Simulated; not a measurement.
# Density of states of h-SiC/h-ZnO heterobilayer by layer

H-SiC/h-ZnO heterobilayer. The cell has 80 atoms, relaxed with the functional used here. A PBE calculation by the program (a plane-wave cutoff of 420 eV and the Γ point alone).

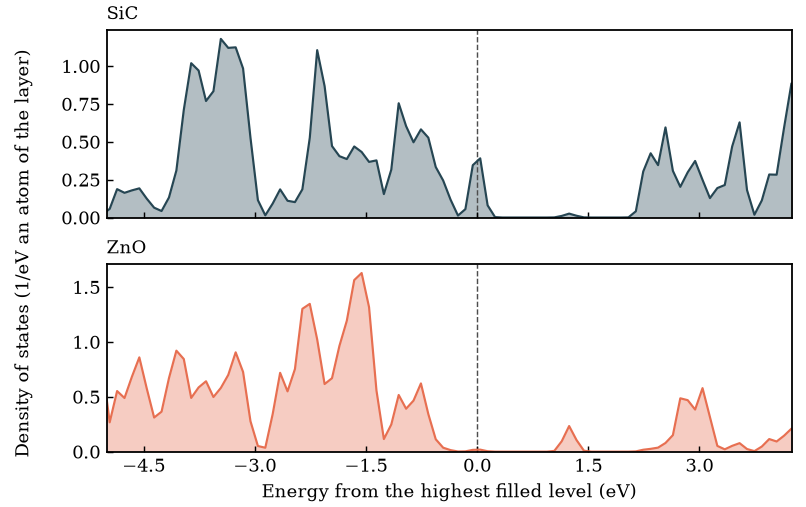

The highest filled states lie on SiC (96 % of those in the uppermost 0.3 eV). The lowest empty states lie on ZnO (89 % of those in the first 0.3 eV). So an electron and a hole would settle in different layers: a type-II line-up. The gap of the stack is 1.2 eV. Gaps from PBE are as a rule too small.

Cost of the run (SCF and DOS, PBE+D4, Zn19Si21C21O19, 80 atoms, k-mesh 1×1×1, cutoff 420 eV): 28 s of wall time on 4 threads of Intel Xeon Platinum 8488C (Sapphire Rapids), shared host.
